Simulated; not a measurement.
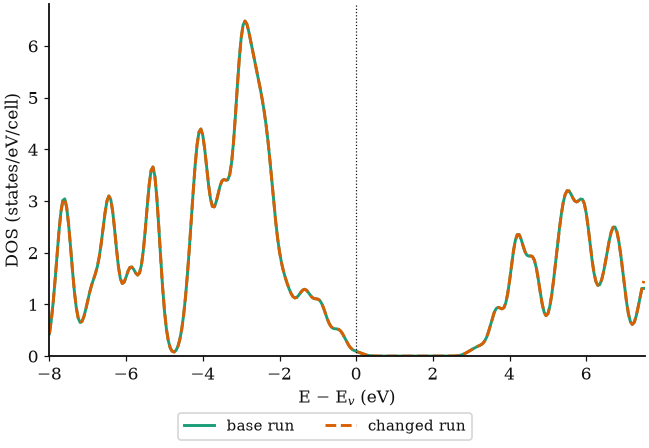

Densities of states of two runs on NaIO$_{3}$, space group R3m (No. 160), 5 atoms in the cell, each from its own valence-band top, built from the levels of each run's k mesh with Gaussians 0.4 eV wide, which blur the band edges.

Input of the base run:

```
crystal:
  lattice:
    - [2.985747, 1.723817, 2.488028]
    - [-2.985747, 1.723817, 2.488028]
    - [0.0, -3.447643, 2.488028]
  atoms:
    - { symbol: I, position: [0.5, 0.5, 0.5] }
    - { symbol: O, position: [0.5442, 0.1072, 0.5442] }
    - { symbol: O, position: [0.5442, 0.5442, 0.1072] }
    - { symbol: O, position: [0.1072, 0.5442, 0.5442] }
    - { symbol: Na, position: [0.0093, 0.0093, 0.0093] }
  symmetry: { tolerance: 0.0003 }
kpoints:
  mp_grid: { grid: [4, 4, 4], shift: [0, 0, 0] }
magnetization:
  spin_polarized: false
scf:
  occupations: { method: fermi_dirac }
hamiltonian:
  pseudopotentials: { kind: paw }
  xc: pbe
basis:
  ecutwfc: 420
output:
  forces: true
  stress: true
  eigenvalues: true
```

Launched with:
```bash
dft run input.yaml --threads 1 --pin off --max-ram 2560MiB --backend cpu --events-out ev --progress --plain --runs-dir out
```

The second run changes scf.n_extra_bands from the default to 32 and scf.eigensolver.kind from the default to davidson.

What do the changes do to the electronic structure?

Answer. Almost nothing at this scale: the two curves lie nearly on top of each other. Both runs have a gap of 3.01 eV on their mesh. The free energy is unchanged within 0.1 meV an atom.

On the base run: The structure was built from a prototype or by substitution, so it need not be a known phase. The atoms aren't at rest in this cell (largest force 10.4 eV/Å), so the relaxed material can differ. Spin-orbit coupling is left out, which matters for I.

Timing: of two timed runs behind this (inputs of 5 atoms), the shorter needed 2.5 s of wall time and the longer 6.9 s, on one thread (processor not recorded). The program was a development build.
